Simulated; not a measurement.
Geometry relaxation of C₂H₅Si

System: C₂H₅Si, multiplicity 2.
Method: r2SCAN/def2-SVP, UKS.

Figures and captions count atoms from 1; the log counts them from 0 in places.

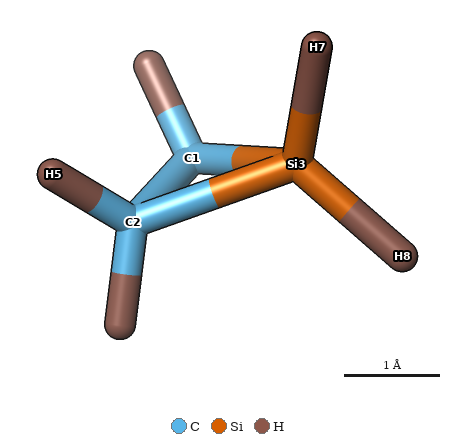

The structure as given in the input (stick view, seen at a tilt; atoms are numbered from 1 in the order of the input). Bond lengths as drawn: C–C 1.54 Å, C–H 1.08 to 1.09 Å, C–Si 1.85 to 1.86 Å and H–Si 1.48 Å.

Key numbers

```tsv
quantity	value
outcome	converged
total energy	−368.372119 hartree
basis functions	71
largest force	0.006 eV/Å
⟨S²⟩	0.759
SCF solution under orbital rotations	stable
dipole moment	0.25 D
hardware	1 thread of Arm Neoverse V1, 24 GiB of memory available, shared host
wall time	78 s
peak memory	0.18 GiB
```

Input
```yaml
crystal:
  periodic: [false, false, false]
  atoms:
    - symbol: C
      position_ang: [0.048100, 0.587400, -0.015100]
    - symbol: C
      position_ang: [0.296100, -0.519700, 1.025200]
    - symbol: Si
      position_ang: [0.845000, -0.955900, -0.685100]
    - symbol: H
      position_ang: [0.701400, 1.454200, 0.118600]
    - symbol: H
      position_ang: [1.025100, -0.311700, 1.801300]
    - symbol: H
      position_ang: [-0.607900, -0.997000, 1.390600]
    - symbol: H
      position_ang: [2.288700, -0.939900, -1.005500]
    - symbol: H
      position_ang: [0.030300, -1.890100, -1.486800]
basis:
  gaussian: {orbitals: def2-SVP}
magnetization: {spin_polarized: true, initial_magnetization: 1}
hamiltonian: {xc: {name: r2SCAN}}
relax: {}
```

Run as:
```bash
dft run molecule.yaml --threads 1 --pin off --max-ram 3480MiB --events-out events.jsonl --progress --plain --runs-dir runs
```

Output
```
The last accepted step is kept in runs//last_step.txt (removed where the run ends without a failure and the disk answers)
Functional definition: r2SCAN
  name "r2SCAN"
  parameter k0 = 0.174
  parameter k1 = 0.065
  parameter a1 = 4.9479
  exchange = r2scan_x(k0 = k0, k1 = k1, a1 = a1)
  correlation = r2scan_c
802 factors; their error is unknown
mean field evaluation 1: about -10016.9666 eV, gradient 3.4e1 eV
mean field evaluation 2: about -10002.4488 eV, gradient 5.7e1 eV
mean field evaluation 4: about -10023.5799 eV, gradient 4.5e0 eV
mean field evaluation 8: about -10023.6933 eV, gradient 1.3e-1 eV
mean field evaluation 16: about -10023.6365 eV, gradient 2.8e-4 eV
mean field -10023.63650452 eV, -368.3618472762 hartree, gradient 5.0e-5 eV, S^2 0.756329; 0 other end points of the search recorded, 0 dependent functions left out
the calculation of the forces begins
reference -10023.63651428 eV, -368.3618476350 hartree; 16, 15 occupied and 55, 56 virtual orbitals, 802 factors
relax step   1: F+E_penalty+E_count = -10023.63650452 eV  Δ(F+E_penalty+E_count) = +0.000e0 eV  max|allowed force component| = 1.506e0 eV/Å  Δτ_max = 0.0000 Å  (32 SCF iters, accepted)
these checks for a lower state are left out or cut short: starts, cluster_reference, orbital_swaps, neighbouring_geometries, increment
802 factors; their error is unknown
mean field -10023.79243110 eV, -368.3675774725 hartree, gradient 2.4e-5 eV, S^2 0.756818; 0 other end points of the search recorded, 0 dependent functions left out
[... from here on the field's lines of each further geometry are left out, up to the last ...]
relax step   2: F+E_penalty+E_count = -10023.79243110 eV  Δ(F+E_penalty+E_count) = -1.559e-1 eV  max|allowed force component| = 7.664e-1 eV/Å  Δτ_max = 0.0840 Å  (36 SCF iters, accepted)
relax step   3: F+E_penalty+E_count = -10023.86554268 eV  Δ(F+E_penalty+E_count) = -7.311e-2 eV  max|allowed force component| = 5.051e-1 eV/Å  Δτ_max = 0.1005 Å  (37 SCF iters, accepted)
relax step   4: F+E_penalty+E_count = -10023.85246524 eV  Δ(F+E_penalty+E_count) = +1.308e-2 eV  max|allowed force component| = 8.796e-1 eV/Å  Δτ_max = 0.1026 Å  (36 SCF iters, rejected (line search))
relax step   5: F+E_penalty+E_count = -10023.88444809 eV  Δ(F+E_penalty+E_count) = -1.891e-2 eV  max|allowed force component| = 1.189e-1 eV/Å  Δτ_max = 0.0499 Å  (36 SCF iters, accepted)
relax step   6: F+E_penalty+E_count = -10023.89715386 eV  Δ(F+E_penalty+E_count) = -1.271e-2 eV  max|allowed force component| = 1.811e-1 eV/Å  Δτ_max = 0.1000 Å  (36 SCF iters, accepted)
relax step   7: F+E_penalty+E_count = -10023.89784889 eV  Δ(F+E_penalty+E_count) = -6.950e-4 eV  max|allowed force component| = 9.314e-1 eV/Å  Δτ_max = 0.1500 Å  (36 SCF iters, accepted)
relax step   8: F+E_penalty+E_count = -10023.91278876 eV  Δ(F+E_penalty+E_count) = -1.494e-2 eV  max|allowed force component| = 1.420e-1 eV/Å  Δτ_max = 0.1067 Å  (36 SCF iters, accepted)
relax step   9: F+E_penalty+E_count = -10023.90182008 eV  Δ(F+E_penalty+E_count) = +1.097e-2 eV  max|allowed force component| = 4.512e-1 eV/Å  Δτ_max = 0.0712 Å  (35 SCF iters, rejected (line search))
relax step  10: F+E_penalty+E_count = -10023.91560379 eV  Δ(F+E_penalty+E_count) = -2.815e-3 eV  max|allowed force component| = 3.662e-2 eV/Å  Δτ_max = 0.0356 Å  (35 SCF iters, accepted)
relax step  11: F+E_penalty+E_count = -10023.91575407 eV  Δ(F+E_penalty+E_count) = -1.503e-4 eV  max|allowed force component| = 2.588e-2 eV/Å  Δτ_max = 0.0148 Å  (36 SCF iters, accepted)
relax step  12: F+E_penalty+E_count = -10023.91588186 eV  Δ(F+E_penalty+E_count) = -1.278e-4 eV  max|allowed force component| = 2.480e-2 eV/Å  Δτ_max = 0.0106 Å  (35 SCF iters, accepted)
relax step  13: F+E_penalty+E_count = -10023.91594156 eV  Δ(F+E_penalty+E_count) = -5.970e-5 eV  max|allowed force component| = 7.122e-3 eV/Å  Δτ_max = 0.0046 Å  (28 SCF iters, accepted)
the calculation of the forces begins
reference -10023.91600638 eV, -368.3721187801 hartree; 16, 15 occupied and 55, 56 virtual orbitals, 802 factors
relax step  14: F+E_penalty+E_count = -10023.91599625 eV  Δ(F+E_penalty+E_count) = -5.469e-5 eV  max|allowed force component| = 4.814e-3 eV/Å  Δτ_max = 0.0129 Å  (36 SCF iters, accepted)
```

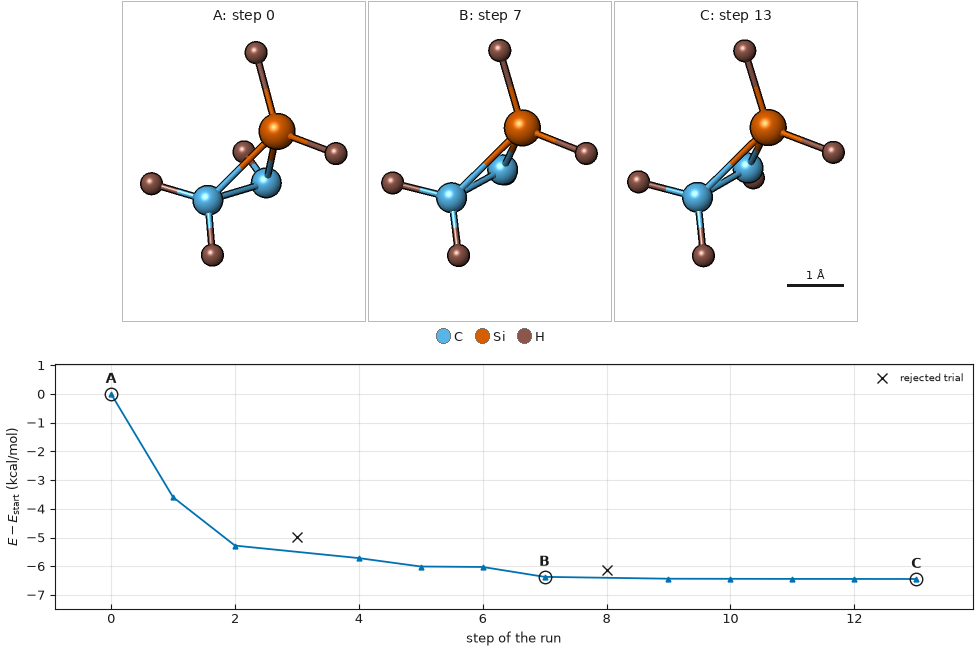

Frames of the relaxation (ball-and-stick view, seen at a tilt) above the curves, on which the letters mark them (the first geometry is step 0 here and step 1 in the log).

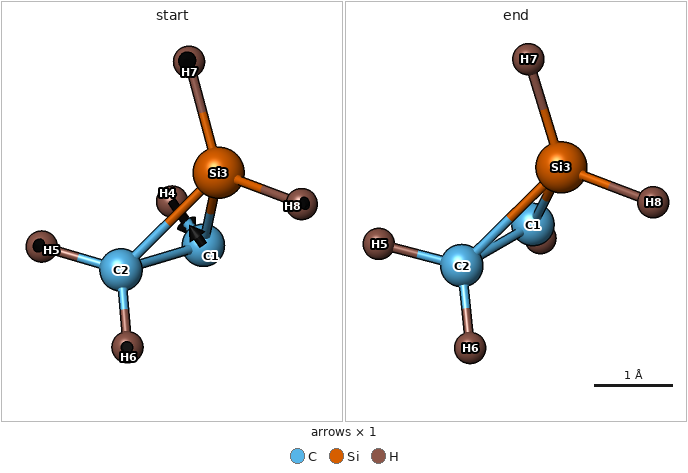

Before (left) and after (right) the relaxation, at one scale (ball-and-stick view, seen at a tilt). The black arrows give the displacements, at true length. The atom that moves furthest after the best rigid fit is H4 (0.60 Å). Largest moves by element: H 0.60 Å, C 0.33 Å, Si 0.08 Å. Among the contacts that change: C1–Si3 1.862 → 1.809 Å, C1–C2 1.539 → 1.492 Å, C2–Si3 1.848 → 1.885 Å, C2–H5 1.085 → 1.105 Å. Among the angles that change: Si3–C1–H4 116.4° → 157.4°, C2–C1–H4 113.0° → 133.7°, C2–C1–Si3 65.0° → 68.9°. After 13 geometry steps the energy has fallen by 6.45 kcal/mol. The largest force component goes from 1.5 to 0.0048 eV/Å. The line search rejected the trial steps at points 3, 8 (counted from 0) and went back. (Atoms are counted from 1 in the order of the input.)

```
802 factors; their error is unknown
mean field -10023.91599625 eV, -368.3721184078 hartree, gradient 1.9e-5 eV, S^2 0.758547; 1 other end points of the search recorded, 0 dependent functions left out
the calculation of the forces begins
reference -10023.91600638 eV, -368.3721187801 hartree; 16, 15 occupied and 55, 56 virtual orbitals, 802 factors
Total energy: -10023.91600638 eV, -368.3721187801 hartree
Atom 0 at     0.377742     0.584912     0.028113 Å, force     0.001641    -0.002659    -0.002367 eV/Å
Atom 1 at     0.363652    -0.513625     1.037328 Å, force    -0.001541    -0.003391     0.004814 eV/Å
Atom 2 at     0.911703    -0.980706    -0.704997 Å, force     0.000445     0.003690     0.001805 eV/Å
Atom 3 at     0.144204     1.650778     0.069761 Å, force    -0.001137     0.004191    -0.001955 eV/Å
Atom 4 at     1.101785    -0.470256     1.858400 Å, force     0.000391    -0.001379    -0.001424 eV/Å
Atom 5 at    -0.617077    -0.853956     1.415969 Å, force     0.000086     0.000254    -0.000178 eV/Å
Atom 6 at     2.351204    -1.233477    -0.980435 Å, force     0.000732    -0.000297    -0.000682 eV/Å
Atom 7 at    -0.006414    -1.756370    -1.580940 Å, force    -0.000616    -0.000409    -0.000013 eV/Å
Dipole moment:    -0.005264    -0.022717     0.046718 e Å
```

Trajectory as extended XYZ (Å, eV, eV/Å), 13 of the 14 frames kept, from step=1 to step=14
```
8
Properties=species:S:1:pos:R:3:forces:R:3 step=1 energy=-10023.63651
C     0.0481    0.5874   -0.0151    1.5059  -1.1535   0.4460
C     0.2961   -0.5197    1.0252   -0.4671   0.9730  -0.3749
Si    0.8450   -0.9559   -0.6851   -0.5907   0.1681  -0.6279
H     0.7014    1.4542    0.1186   -0.3972   0.5810  -0.0512
H     1.0251   -0.3117    1.8013    0.1482   0.1135   0.5251
H    -0.6079   -0.9970    1.3906   -0.3014  -0.5041   0.1805
H     2.2887   -0.9399   -1.0055    0.1119   0.0364  -0.0726
H     0.0303   -1.8901   -1.4868   -0.0096  -0.2143  -0.0249
8
Properties=species:S:1:pos:R:3:forces:R:3 step=2 energy=-10023.79243
C     0.1232    0.5986   -0.0104    0.7540  -0.7664   0.4095
C     0.2925   -0.5065    1.0271   -0.0736   0.7174  -0.1470
Si    0.8388   -0.9597   -0.7039   -0.1737   0.2441  -0.2949
H     0.6889    1.5340    0.1415   -0.3965  -0.0126  -0.1181
H     0.9902   -0.3053    1.8493   -0.0446  -0.0731   0.1709
H    -0.6100   -1.0407    1.3546   -0.0827  -0.0683   0.0019
H     2.2799   -0.9483   -1.0579    0.0418  -0.0553  -0.0294
H     0.0233   -1.9448   -1.4571   -0.0247   0.0142   0.0071
8
Properties=species:S:1:pos:R:3:forces:R:3 step=3 energy=-10023.86554
C     0.1822    0.5742    0.0036    0.3834   0.4498   0.1805
C     0.3109   -0.4902    1.0403    0.0275   0.0290   0.0825
Si    0.8565   -0.9582   -0.7199    0.0248  -0.0259  -0.0205
H     0.6095    1.5949    0.1315   -0.3697  -0.5051  -0.1221
H     0.9726   -0.3182    1.9092   -0.1140  -0.0636  -0.1193
H    -0.6067   -1.0407    1.3270    0.0932   0.0788  -0.0472
H     2.2971   -1.0011   -1.0949   -0.0498  -0.0339   0.0167
H     0.0047   -1.9335   -1.4535    0.0045   0.0708   0.0295
8
Properties=species:S:1:pos:R:3:forces:R:3 step=4 energy=-10023.85246 accepted=F
C     0.2180    0.5707    0.0107   -0.0631  -0.8053  -0.1500
C     0.3334   -0.4915    1.0414   -0.0641  -0.1155  -0.2131
Si    0.8758   -0.9651   -0.7221   -0.5172   0.4810   0.6351
H     0.5075    1.5952    0.1212    0.1551   0.8796   0.0544
H     0.9986   -0.3432    1.9021    0.0483   0.0015   0.0942
H    -0.6037   -1.0000    1.3262   -0.0030  -0.0428   0.0583
H     2.2736   -1.0616   -1.0680    0.8514  -0.0364  -0.1892
H     0.0236   -1.8771   -1.4683   -0.4075  -0.3621  -0.2897
8
Properties=species:S:1:pos:R:3:forces:R:3 step=5 energy=-10023.88445
C     0.2088    0.5729    0.0096    0.0799   0.0597  -0.0090
C     0.3209   -0.4912    1.0412    0.0270  -0.0326  -0.0010
Si    0.8658   -0.9611   -0.7181   -0.0127   0.0229   0.0495
H     0.5617    1.6048    0.1214   -0.1189  -0.0346  -0.0167
H     0.9748   -0.3330    1.9125    0.0025  -0.0297   0.0020
H    -0.6037   -1.0283    1.3208    0.0071   0.0380  -0.0072
H     2.3014   -1.0221   -1.0910    0.0332  -0.0451  -0.0042
H    -0.0030   -1.9148   -1.4533   -0.0182   0.0213  -0.0134
8
Properties=species:S:1:pos:R:3:forces:R:3 step=6 energy=-10023.89715
C     0.2309    0.5724    0.0080    0.1155   0.1811   0.0002
C     0.3319   -0.4927    1.0384   -0.0015  -0.1800  -0.0851
Si    0.8763   -0.9652   -0.7186   -0.0411   0.0099   0.1008
H     0.4671    1.6373    0.1221   -0.0819  -0.0849  -0.0493
H     1.0145   -0.3644    1.8923   -0.0103   0.0343   0.0372
H    -0.6060   -0.9944    1.3386    0.0119   0.0234   0.0291
H     2.3185   -1.0821   -1.0546    0.0149  -0.0041  -0.0203
H    -0.0065   -1.8836   -1.4830   -0.0073   0.0203  -0.0127
8
Properties=species:S:1:pos:R:3:forces:R:3 step=7 energy=-10023.89785
C     0.3044    0.5599    0.0007   -0.1600   0.9314   0.3711
C     0.3539   -0.5217    1.0316   -0.0411   0.1057   0.0514
Si    0.8931   -0.9676   -0.7152    0.1799  -0.4603  -0.1122
H     0.3210    1.6619    0.0987   -0.0335  -0.4699  -0.0627
H     1.0518   -0.4036    1.8808   -0.0325  -0.0296  -0.0772
H    -0.6123   -0.9396    1.3718    0.0327   0.0129  -0.0054
H     2.3370   -1.1441   -1.0099    0.0400  -0.0464  -0.0803
H    -0.0222   -1.8180   -1.5153    0.0145  -0.0436  -0.0847
8
Properties=species:S:1:pos:R:3:forces:R:3 step=9 energy=-10023.90182 accepted=F
C     0.3430    0.5735    0.0020    0.0284  -0.2684   0.1803
C     0.3563   -0.5080    1.0261    0.0463  -0.1518  -0.0952
Si    0.9097   -0.9872   -0.7172   -0.0553   0.0285   0.1499
H     0.2096    1.6380    0.1335   -0.0239   0.4512  -0.1814
H     1.0755   -0.4278    1.8581    0.0933   0.0148   0.0127
H    -0.6167   -0.8586    1.4095   -0.0821  -0.0819  -0.0345
H     2.3538   -1.2076   -1.0014   -0.0237  -0.0017  -0.0096
H    -0.0044   -1.7949   -1.5674    0.0170   0.0094  -0.0222
8
Properties=species:S:1:pos:R:3:forces:R:3 step=10 energy=-10023.91560
C     0.3570    0.5804    0.0243    0.0063   0.0024  -0.0066
C     0.3607   -0.5157    1.0376   -0.0044   0.0357  -0.0366
Si    0.9073   -0.9809   -0.7060    0.0095  -0.0053  -0.0013
H     0.1853    1.6579    0.0779   -0.0050  -0.0130   0.0070
H     1.0920   -0.4519    1.8623    0.0049  -0.0160   0.0153
H    -0.6164   -0.8740    1.4075   -0.0100  -0.0065   0.0190
H     2.3490   -1.2163   -0.9884   -0.0108  -0.0008  -0.0044
H    -0.0080   -1.7721   -1.5720    0.0095   0.0035   0.0076
8
Properties=species:S:1:pos:R:3:forces:R:3 step=11 energy=-10023.91575
C     0.3650    0.5830    0.0240    0.0016   0.0215   0.0259
C     0.3600   -0.5134    1.0365    0.0115  -0.0068  -0.0026
Si    0.9101   -0.9805   -0.7053   -0.0137  -0.0130  -0.0099
H     0.1706    1.6571    0.0769    0.0007  -0.0247  -0.0103
H     1.0948   -0.4642    1.8601   -0.0022   0.0148  -0.0018
H    -0.6187   -0.8636    1.4120    0.0029  -0.0019  -0.0075
H     2.3506   -1.2206   -0.9892   -0.0068  -0.0003   0.0079
H    -0.0056   -1.7705   -1.5718    0.0060   0.0104  -0.0017
8
Properties=species:S:1:pos:R:3:forces:R:3 step=12 energy=-10023.91588
C     0.3684    0.5830    0.0248    0.0028   0.0179   0.0170
C     0.3620   -0.5135    1.0369   -0.0071  -0.0086   0.0044
Si    0.9103   -0.9817   -0.7053   -0.0042   0.0056  -0.0030
H     0.1604    1.6547    0.0753    0.0039  -0.0248  -0.0118
H     1.0976   -0.4631    1.8599    0.0006   0.0018  -0.0078
H    -0.6168   -0.8612    1.4148    0.0053   0.0031  -0.0074
H     2.3507   -1.2277   -0.9843   -0.0059   0.0023   0.0016
H    -0.0060   -1.7631   -1.5788    0.0047   0.0027   0.0069
8
Properties=species:S:1:pos:R:3:forces:R:3 step=13 energy=-10023.91594
C     0.3711    0.5838    0.0261    0.0041  -0.0049   0.0047
C     0.3625   -0.5135    1.0370   -0.0032  -0.0053   0.0018
Si    0.9105   -0.9812   -0.7053   -0.0011   0.0071   0.0006
H     0.1562    1.6535    0.0737   -0.0004  -0.0026  -0.0065
H     1.0987   -0.4647    1.8594    0.0007  -0.0011  -0.0033
H    -0.6168   -0.8597    1.4146    0.0014   0.0026  -0.0025
H     2.3506   -1.2293   -0.9832   -0.0031   0.0019   0.0006
H    -0.0060   -1.7615   -1.5792    0.0017   0.0024   0.0047
8
Properties=species:S:1:pos:R:3:forces:R:3 step=14 energy=-10023.91600
C     0.3777    0.5849    0.0281    0.0016  -0.0027  -0.0024
C     0.3637   -0.5136    1.0373   -0.0015  -0.0034   0.0048
Si    0.9117   -0.9807   -0.7050    0.0004   0.0037   0.0018
H     0.1442    1.6508    0.0698   -0.0011   0.0042  -0.0020
H     1.1018   -0.4703    1.8584    0.0004  -0.0014  -0.0014
H    -0.6171   -0.8540    1.4160    0.0001   0.0003  -0.0002
H     2.3512   -1.2335   -0.9804    0.0007  -0.0003  -0.0007
H    -0.0064   -1.7564   -1.5809   -0.0006  -0.0004   0.0000
```

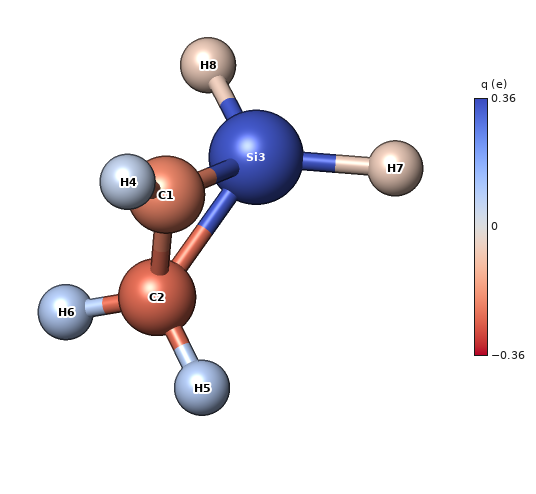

Mulliken charges, as the colour of each atom (ball-and-stick view, seen at a tilt; atoms are numbered from 1 in the order of the input). By element: C −0.25 to −0.21, Si +0.34 and H −0.06 to +0.09 e.
